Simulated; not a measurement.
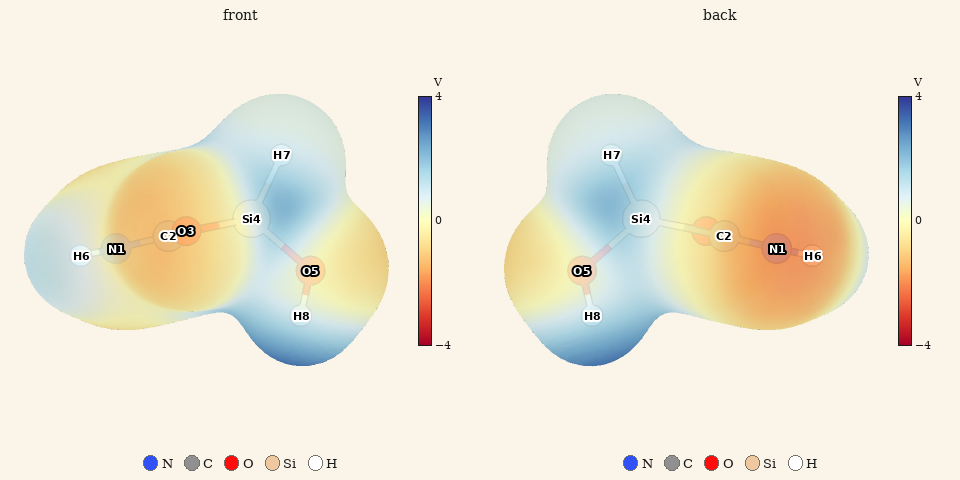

Figure 1: CH$_{3}$NO$_{2}$Si. The electrostatic potential painted on the density surface at 0.002 e/bohr³, seen from the front and from behind; the colour scale runs from red (negative) to blue (positive).

Computed with RKS B3LYP/def2-SVP.

Input

```
crystal:
  periodic: [false, false, false]
  atoms:
    - { symbol: "N", position_ang: [-0.4467, 1.9919, 0.5224] }
    - { symbol: C, position_ang: [-0.063, 0.8875, 0.198] }
    - { symbol: O, position_ang: [0.1718, -0.152, 0.9467] }
    - { symbol: Si, position_ang: [0.5826, -0.421, -0.7318] }
    - { symbol: O, position_ang: [-0.4587, -1.7057, -1.1873] }
    - { symbol: H, position_ang: [-0.6234, 2.0738, 1.5287] }
    - { symbol: H, position_ang: [1.9759, -0.7648, -0.8424] }
    - { symbol: H, position_ang: [-1.0463, -1.9669, -0.49] }
basis:
  gaussian: { orbitals: def2-SVP }
hamiltonian:
  xc: b3lyp
relax:
  f_tol: 0.02
  max_steps: 50
output:
  orbitals: {}
```

Run with:

```sh
dft run input.yaml --threads 2 --pin off --max-ram 3072MiB --backend cpu --events-out ev --progress --plain --runs-dir out
```

The fields are those of the run's last geometry, not of the input's.

Question: Which sites attract a positive test charge, and which a negative one?

Answer: A positive charge is drawn to the negative regions and a negative charge to the positive ones. The most negative region (about −1.9 V) lies over N1, the most positive (about +3.0 V) over H8. N1 is a likely acceptor of a hydrogen bond.

Time and hardware: the B3LYP/def2-SVP relaxation behind this (8 atoms in its input) took 8.4 s of wall time on 2 threads of AMD EPYC 9R45 (Zen 5), with a peak memory of 0.19 GiB. The host was shared, so the time is rough. The program was a development build.
